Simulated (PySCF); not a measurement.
## Electronic structure of C5H8O (SMILES C=C=CCOC) in real space

Input

```
{"job": {"kind": "nmr", "xc": "PBE0", "basis": "pcSseg-1"}, "charge": 0, "multiplicity": 1}
C     -3.227191    -0.070288     0.140393
C     -1.990182    -0.489347     0.073716
C     -0.749261    -0.899862    -0.001958
C      0.408517    -0.020813    -0.364535
O      1.434357    -0.208603     0.565703
C      2.583735     0.517784     0.266884
H     -3.655595     0.294391     1.080375
H     -3.877214    -0.074307    -0.741172
H     -0.513224    -1.954072     0.191568
H      0.765066    -0.285850    -1.384877
H      0.085659     1.039205    -0.405001
H      2.393401     1.609767     0.245464
H      3.328266     0.310334     1.048027
H      3.013665     0.231660    -0.714593
```

Command:

```sh
OMP_NUM_THREADS=1 python probes_run.py task.json out
```

Geometry: PBE0-D3(BJ)/def2-SVP.

Theory: PBE0/pcSseg-1, SCF density, gas phase, non-relativistic (PySCF).

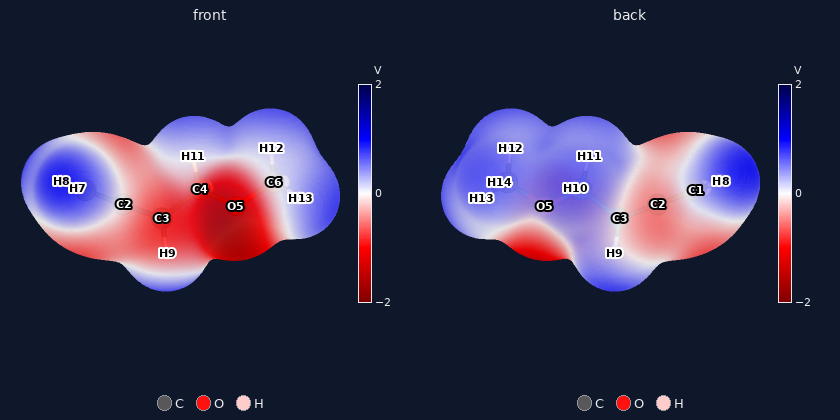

Figure 1. The electrostatic potential painted on the density surface at 0.002 e/bohr³, seen from the front and from behind; red is negative and blue positive.

### Where is the surface potential most negative and most positive?

The most negative region (about −1.6 V) lies over O5, the most positive (about +0.9 V) over H7 and H8. O5 is a likely acceptor of a hydrogen bond.

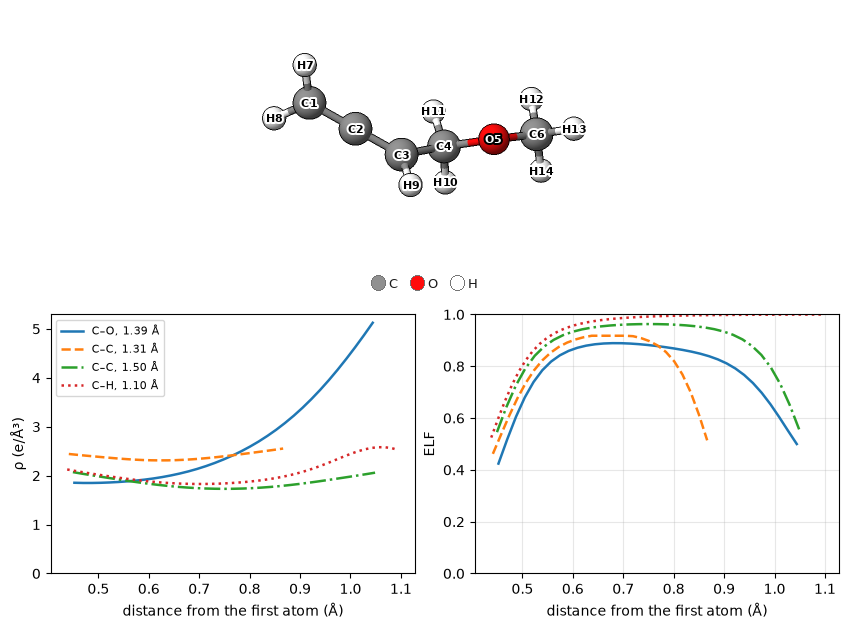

Figure 2. Total electron density and electron localisation function along straight lines between neighbouring atoms. The curves leave out the atomic cores. The structure is drawn too.

### What kind of bonding do the profiles show?

C–O (1.39 Å): ρ at the midpoint is about 2.1 e/Å³, with its minimum of 1.9 e/Å³ about 0.5 Å from C; the ELF peaks at about 0.90 between the atoms, as expected for a shared but strongly polarised pair.
C–C (1.31 Å): ρ at the midpoint is about 2.3 e/Å³; the ELF peaks at about 0.90 between the atoms (a short, multiple covalent bond).
C–C (1.50 Å): ρ at the midpoint is about 1.7 e/Å³; the ELF peaks at about 0.95 between the atoms; a covalent bond.
C–H (1.10 Å): ρ at the midpoint is about 1.9 e/Å³; the ELF climbs to about 1 towards the hydrogen, as it does in any bond to H (an ordinary covalent bond to hydrogen).

The PBE0/pcSseg-1 NMR shielding run behind this (14 atoms in its input) took 14 s of wall time on one thread of Arm Neoverse V2, with a peak memory of 0.74 GiB. The host was shared, so the time is rough.
